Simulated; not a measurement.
# Simulated STM of Ag(100)-p(2x2)-O, top site, part 2 of 3

Aim: Tersoff-Hamann images and vacuum spectra of Ag(100)-p(2x2)-O, top site.

Plane-wave DFT, PBE, built-in PAW (the session's first sound run).

So far. Step 2 (Relaxing the slab): The work function of the upper face is 6.43 eV.

### 3. Band densities for the images

This step: plane-wave DFT, PBE, built-in PAW; Tersoff-Hamann images.

In the Tersoff-Hamann model the current follows the density of the states between the Fermi level and the bias, at the tip's place. That density is a faint tail, so the mesh is dense, empty bands are added and converged tightly, and narrow windows give the spectrum.

Contents of input.yaml:

```yaml
crystal:
  lattice:
    - [5.7841334701, 0.0, 0.0]
    - [0.0, 5.7841334701, 0.0]
    - [0.0, 0.0, 25.2867862347]
  atoms:
    - { symbol: Ag, position: [0.25, 0.25, 0.3361439418] }
    - { symbol: Ag, position: [0.25, 0.75, 0.3361439418] }
    - { symbol: Ag, position: [0.75, 0.25, 0.3361439418] }
    - { symbol: Ag, position: [0.75, 0.75, 0.3361439418] }
    - { symbol: Ag, position: [0.0, 0.0, 0.4170162195] }
    - { symbol: Ag, position: [0.0, 0.5, 0.4170162195] }
    - { symbol: Ag, position: [0.5, 0.0, 0.4170162195] }
    - { symbol: Ag, position: [0.5, 0.5, 0.4170162195] }
    - { symbol: Ag, position: [0.2508837917, 0.2508837917, 0.5006493333] }
    - { symbol: Ag, position: [0.2508837917, 0.7491162083, 0.5006493333] }
    - { symbol: Ag, position: [0.7491162083, 0.2508837917, 0.5006493333] }
    - { symbol: Ag, position: [0.7491162083, 0.7491162083, 0.5006493333] }
    - { symbol: Ag, position: [0.0, 0.0, 0.5791510614] }
    - { symbol: Ag, position: [0.0, 0.5, 0.5863492508] }
    - { symbol: Ag, position: [0.5, 0.0, 0.5863492508] }
    - { symbol: Ag, position: [0.5, 0.5, 0.5819287631] }
    - { symbol: O, position: [0.0, 0.0, 0.6557323617] }
kpoints:
  mp_grid: { grid: [10, 10, 1] }
hamiltonian:
  xc: pbe
scf:
  occupations: { method: fermi_dirac, width: 0.05 }
  convergence: { dr2_threshold: 1.0e-09 }
  n_extra_bands: 33
efield:
  axis: 3
  dipole_correction: true
  ramp_position: 0.97
  ramp_width: 0.06
output:
  band_densities:
    - { e_range: [-0.1, 0] }
    - { e_range: [-0.5, 0] }
    - { e_range: [-1.0, 0] }
    - { e_range: [0, 0.1] }
    - { e_range: [0, 0.5] }
    - { e_range: [0, 1.0] }
    - { e_range: [-2.0, -1.8] }
    - { e_range: [-1.8, -1.6] }
    - { e_range: [-1.6, -1.4] }
    - { e_range: [-1.4, -1.2] }
    - { e_range: [-1.2, -1.0] }
    - { e_range: [-1.0, -0.8] }
    - { e_range: [-0.8, -0.6] }
    - { e_range: [-0.6, -0.4] }
    - { e_range: [-0.4, -0.2] }
    - { e_range: [-0.2, 0.0] }
    - { e_range: [0.0, 0.2] }
    - { e_range: [0.2, 0.4] }
    - { e_range: [0.4, 0.6] }
    - { e_range: [0.6, 0.8] }
    - { e_range: [0.8, 1.0] }
    - { e_range: [1.0, 1.2] }
    - { e_range: [1.2, 1.4] }
    - { e_range: [1.4, 1.6] }
    - { e_range: [1.6, 1.8] }
    - { e_range: [1.8, 2.0] }
  band_residual_tolerance: 0.0001
  dos: { projected: true, e_range: [-5, 4] }
  write_potential: true
  write_density: true
  volumetric_format: npy
```

Launch:

```console
dft run input.yaml --threads 8 --pin off --max-ram 12288MiB --backend cpu --events-out ev --progress --plain --runs-dir out
```

Numbers of over 12 decimals in the logs are rounded to 6 here.

What it wrote:

```text
[...]
Crystal: 17 atoms, lattice volume = 846.000 Å³
Basis set: ecut = 420 eV, 16625 PW (Γ)
Bands: 188, of which v1, the nominal top of the filled ones, is band 155 counted from 1 (154 counted from 0)
Symmetry: 8 space group operations
[...]
k-points: 21 of 100
[...]
SCF iter   1: F=—  HF=-122009.217538 eV  |F-HF|=—  |Δ(HF+E_count)|=         —  Δρ=1.89e-3  dr2=7.94e-2  ethr=1.77e-3  p=-0.395 e·Å  D=-8.45e-2 V/Å  ΔV_dip=2.14 eV  dr2_dipole=2.16e-2  V_vac-E_F(+/−)=6.27/4.14 eV  ⟨swp⟩=7.3  Hψ=16571  notcnv=0  defer=252
[...]
SCF iter  11: F=-122009.236161 eV  HF=-122009.236161 eV  |F-HF|=5.82e-11  |Δ(HF+E_count)|=   5.30e-9  Δρ=1.16e-7  dr2=1.40e-10  ethr=1.00e-12  p=-0.412 e·Å  D=-8.80e-2 V/Å  ΔV_dip=2.23 eV  dr2_dipole=1.26e-12  V_vac-E_F(+/−)=6.43/4.21 eV  ⟨swp⟩=13.9  Hψ=10141  notcnv=0
SCF 1 converged in 11 iterations: F = -122009.236161 eV  dr2 = 1.40e-10
[...]
SCF converged after 11 iterations
Free energy (F): -122009.236161 eV
[...]
Internal energy: -122009.189297 eV  (E = F + TS)
E sigma→0 (E₀):  -122009.212729 eV
Entropy (-TS):   -0.046864 eV (-2.757 meV/atom)
Fermi energy:    2.074631 eV
Dipole field:    D = -0.088017 V/Å  (p = -0.411506 e·Å, saw-weighted, corrected)
Work function:   Φ+ = 6.4307 eV   Φ− = 4.2050 eV
[...]
--- Band table (eV; the first three rows and the last of 21) ---
  k-point 0: bands = [... 151 lower, 1.6840, 1.6840, 1.7041, 1.7937, 2.2350, 2.2489, 2.4767, 2.9221, ... 29 higher]
  k-point 1: bands = [... 151 lower, 1.5331, 1.7082, 1.7576, 1.8397, 2.3369, 2.5120, 2.7733, 2.9785, ... 29 higher]
  k-point 2: bands = [... 151 lower, 1.4707, 1.6486, 1.9578, 1.9760, 2.5652, 2.6181, 2.9512, 3.1479, ... 29 higher]
  k-point 20: bands = [... 151 lower, 0.3160, 0.4291, 1.3284, 1.6516, 1.6516, 2.3179, 2.6056, 2.6056, ... 29 higher]
--- Band densities, each state counted as filled ---
  window                                       electrons  max residual (eV)  cut levels
  e_range: [-0.1, 0]                            0.800000             1.8e-6           0
  e_range: [-0.5, 0]                            4.000000             2.0e-6           0
  e_range: [-1, 0]                              7.640000             2.1e-6           0
  e_range: [0, 0.1]                             0.360000             5.4e-6           0
  e_range: [0, 0.5]                             2.520000             4.9e-5           0
  e_range: [0, 1]                               5.400000             4.9e-5           0
  e_range: [-2, -1.8]                           0.820000             1.9e-6           0
  e_range: [-1.8, -1.6]                         0.860000             1.8e-6           0
  e_range: [-1.6, -1.4]                         1.000000             2.1e-6           0
  e_range: [-1.4, -1.2]                         1.000000             2.1e-6           0
  e_range: [-1.2, -1]                           0.880000             2.1e-6           0
  e_range: [-1, -0.8]                           1.400000             2.0e-6           0
  e_range: [-0.8, -0.6]                         1.600000             2.0e-6           0
  e_range: [-0.6, -0.4]                         1.720000             2.1e-6           0
  e_range: [-0.4, -0.2]                         1.880000             2.0e-6           0
  e_range: [-0.2, 0]                            1.040000             1.9e-6           0
  e_range: [0, 0.2]                             1.040000             4.6e-5           0
  e_range: [0.2, 0.4]                           0.980000             4.9e-5           0
  e_range: [0.4, 0.6]                           1.340000             4.5e-5           0
  e_range: [0.6, 0.8]                           0.800000             3.0e-5           0
  e_range: [0.8, 1]                             1.240000             4.8e-5           0
  e_range: [1, 1.2]                             0.880000             3.6e-5           0
  e_range: [1.2, 1.4]                           1.300000             4.2e-5           0
  e_range: [1.4, 1.6]                           0.840000             3.0e-5           0
  e_range: [1.6, 1.8]                           1.140000             4.8e-5           0
  e_range: [1.8, 2]                             0.680000             4.5e-5           0
```

Wall time 2.5 min (8 threads of Arm Neoverse N1, shared host); peak memory 7 GiB; 20 min of CPU time.

The column dr2 measures how far the density is from self-consistency, as an energy; F and HF (Harris–Foulkes) agree once it is small.

This step gave:

- energy at zero smearing: -122009.2127 eV
- work function, upper face: 6.431 eV
- work function, lower face: 4.205 eV
- dipole along the normal: -0.4115 e·Å
- decay constant at -0.1 V: 1.531 Å⁻¹
- decay constant at -0.5 V: 1.508 Å⁻¹
- decay constant at -1 V: 1.494 Å⁻¹
- decay constant at +0.1 V: 1.430 Å⁻¹
- decay constant at +0.5 V: 1.363 Å⁻¹
- decay constant at +1 V: 1.330 Å⁻¹
- step between the vacuum levels: 2.226 eV

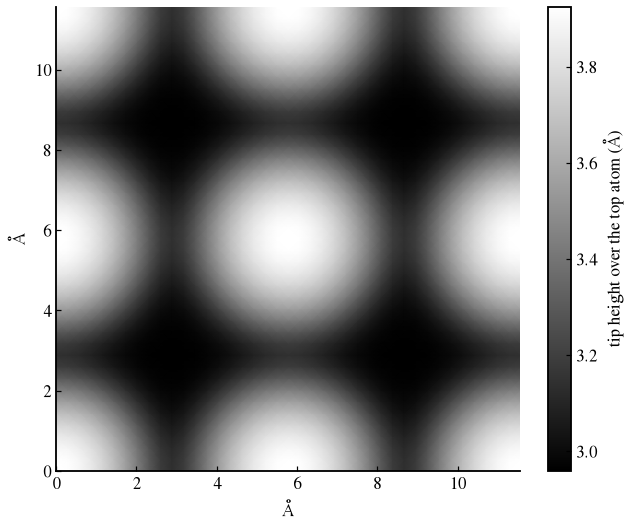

Tip height over the top atom over a1 and a2. Constant current at the density 1.118e-06 e/Å^3, sample bias +0.5 V. The cell is repeated, with its origin at the lower left corner.

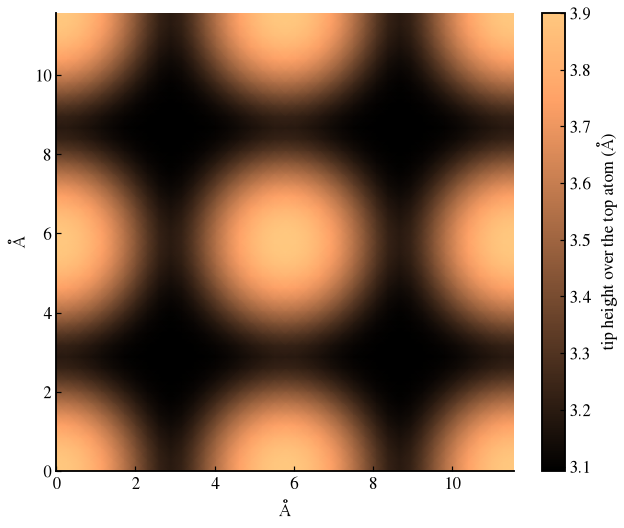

Tip height over the top atom over a1 and a2. Constant current at the density 1.860e-06 e/Å^3, sample bias +1 V. The cell is repeated, with its origin at the lower left corner.

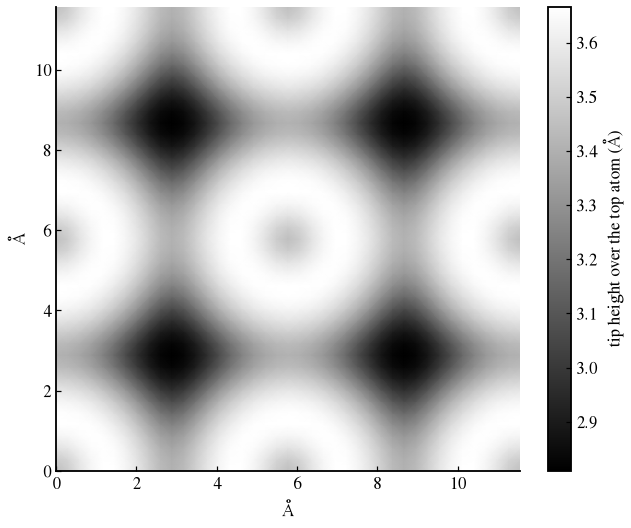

Tip height over the top atom over a1 and a2. Constant current at the density 6.769e-08 e/Å^3, sample bias -0.1 V. The cell is repeated, with its origin at the lower left corner.

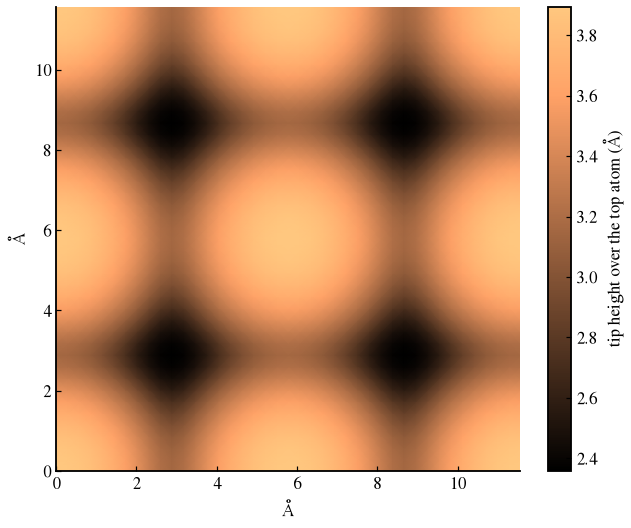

Tip height over the top atom over a1 and a2. Constant current at the density 1.032e-06 e/Å^3, sample bias -0.5 V. The cell is repeated, with its origin at the lower left corner.

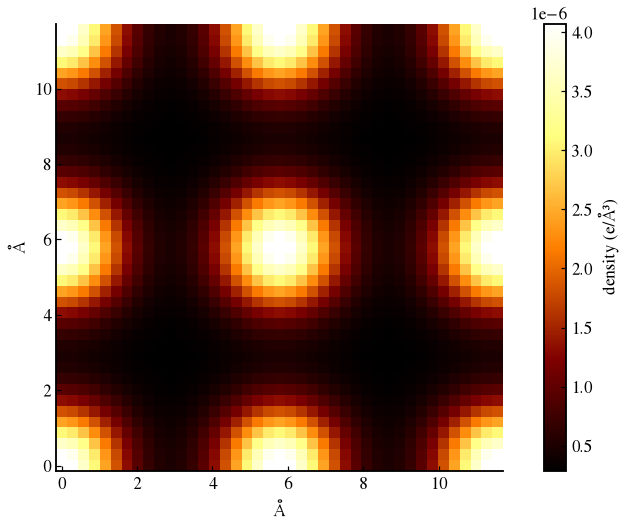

Density over a1 and a2. Constant height 3.5 Å over the top atom, sample bias +0.5 V. The cell is repeated, with its origin at the lower left corner.

Local density of states 4 A over the top atom against energy, zero at the Fermi level; values in e/(Å³ eV):

```
energy (eV)  mean over the cell  over O (atom 17)  over Ag (atom 13)
      -1.90              3.0e-8            1.5e-7             1.5e-7
      -1.70              6.1e-8            2.8e-7             2.8e-7
      -1.50              1.0e-7            4.3e-7             4.3e-7
      -1.30              1.4e-7            5.9e-7             5.9e-7
      -1.10              1.8e-7            6.2e-7             6.2e-7
      -0.90              2.7e-7            6.0e-7             6.0e-7
      -0.70              5.7e-7            1.4e-6             1.4e-6
      -0.50              7.0e-7            2.3e-6             2.3e-6
      -0.30              5.9e-7            2.0e-6             2.0e-6
      -0.10              1.4e-7            3.0e-7             3.0e-7
      -0.05              1.5e-7            1.2e-7             1.2e-7
       0.05              4.5e-7            1.7e-6             1.7e-6
       0.10              5.5e-7            2.2e-6             2.2e-6
       0.30              3.1e-7            1.2e-6             1.2e-6
       0.50              8.6e-7            2.0e-6             2.0e-6
       0.70              1.1e-7            1.7e-7             1.7e-7
       0.90              6.2e-7            1.5e-6             1.5e-6
       1.10              7.9e-7            1.6e-6             1.6e-6
       1.30              7.6e-7            1.8e-6             1.8e-6
       1.50              5.6e-7            9.1e-7             9.1e-7
       1.70              7.6e-7            1.3e-6             1.3e-6
       1.90              1.9e-6            2.0e-6             2.0e-6
```

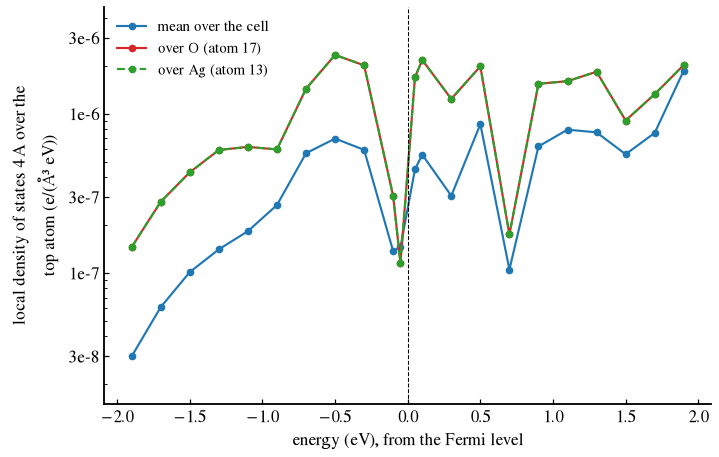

Local density of states 4 A over the top atom against energy.

States from 0 to 1 eV. Table of planar mean of the window's density by height over the top atom:

```
height over the top atom (Å)  planar mean of the window's density (e/Å³)
                        1.50                                      4.4e-4
                        1.75                                      2.2e-4
                        2.00                                      1.1e-4
                        2.25                                      5.5e-5
                        2.50                                      2.8e-5
                        2.75                                      1.4e-5
                        3.00                                      7.1e-6
                        3.25                                      3.6e-6
                        3.50                                      1.9e-6
                        3.75                                      9.5e-7
                        4.00                                      4.9e-7
                        4.25                                      2.5e-7
                        4.50                                      1.3e-7
                        4.75                                      6.7e-8
                        5.00                                      3.5e-8
                        5.25                                      1.8e-8
                        5.50                                      9.3e-9
                        5.75                                      4.8e-9
                        6.00                                      2.4e-9
                        6.25                                      1.2e-9
                        6.50                                     5.4e-10
                        6.75                                     2.3e-10
                        7.00                                     1.0e-10
```

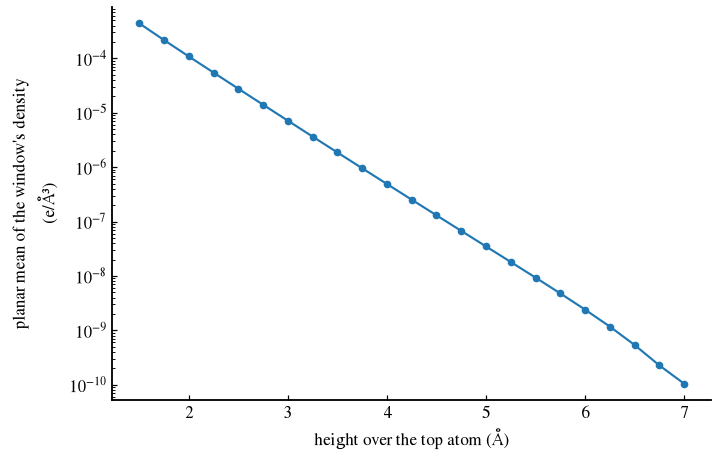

Planar mean of the window's density against height over the top atom.

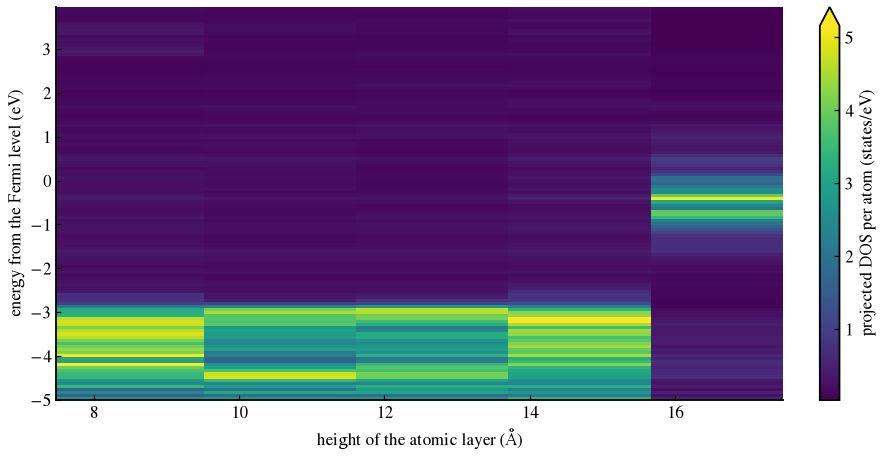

Projected DOS per atom over height of the atomic layer and energy from the Fermi level. Layers: Ag4 Ag4 Ag4 Ag4 O from below.

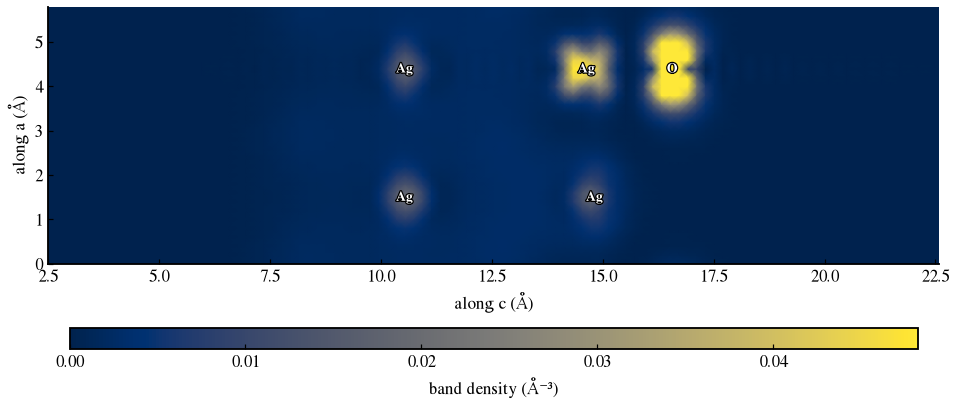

Band density in the ca plane at fractional y = 0.000, with atoms of Ag and O within 0.2 Å of it. The map starts off the cell's origin, so that atoms lie inside it. The far vacuum is left out of the map.

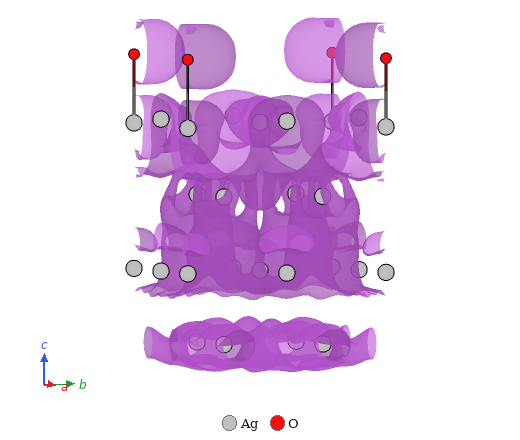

Surface of band density = 0.0019 Å⁻³, which holds about 70 % of the integral of its size.

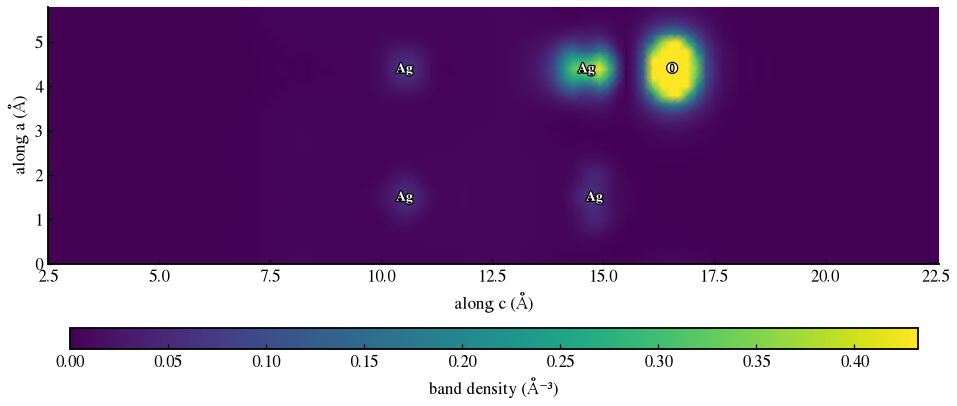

Band density in the ca plane at fractional y = 0.000, with atoms of Ag and O within 0.2 Å of it. The map starts off the cell's origin, so that atoms lie inside it. The far vacuum is left out of the map.

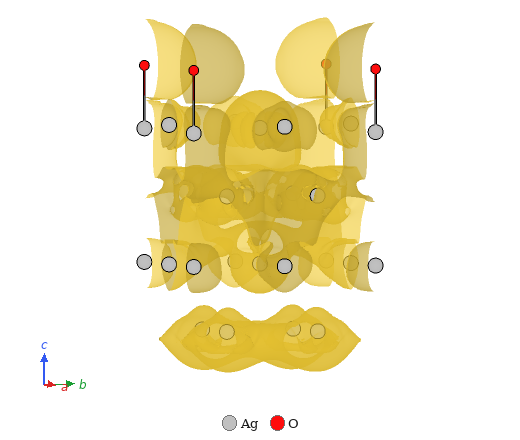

Surface of band density = 0.0072 Å⁻³, which holds about 70 % of the integral of its size.

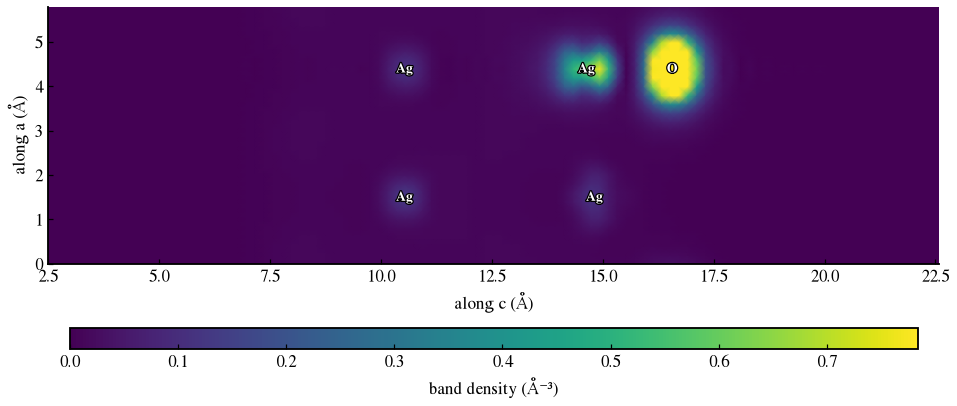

Band density in the ca plane at fractional y = 0.000, with atoms of Ag and O within 0.2 Å of it. The map starts off the cell's origin, so that atoms lie inside it. The far vacuum is left out of the map.

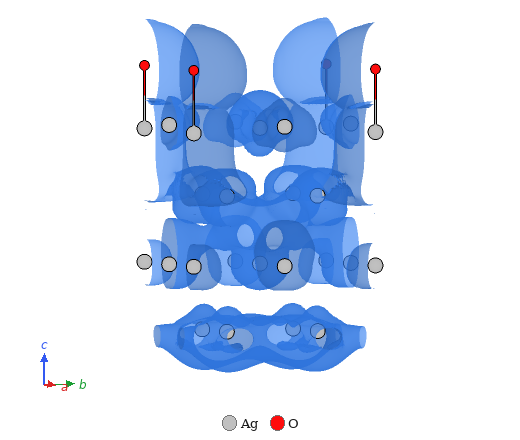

Surface of band density = 0.013 Å⁻³, which holds about 70 % of the integral of its size.

By hand: a state at energy E under a flat barrier decays with κ = 0.512 √(barrier in eV) Å⁻¹. For the window at +0.1 V the mean barrier is 6.43 − (+0.05) = 6.38 eV, so κ = 1.29 Å⁻¹ for states at the zone centre; the fit gives 1.43 Å⁻¹. It is larger, as for states with momentum along the surface, which decay faster.

Over the biases and setpoints the corrugation runs from 0.82 to 1.5 Å.

(Continued in part 3 of 3.)

[Logs are printed without paths, hosts, clocks, repeated set-up lines and the standing remarks that a program may print on its own settings, such as how far it seeks lower states.]

[Hosts, paths, dates, database ids (printed as entryN), source tags and the programs' standing remarks are cut or masked in the printed files.]
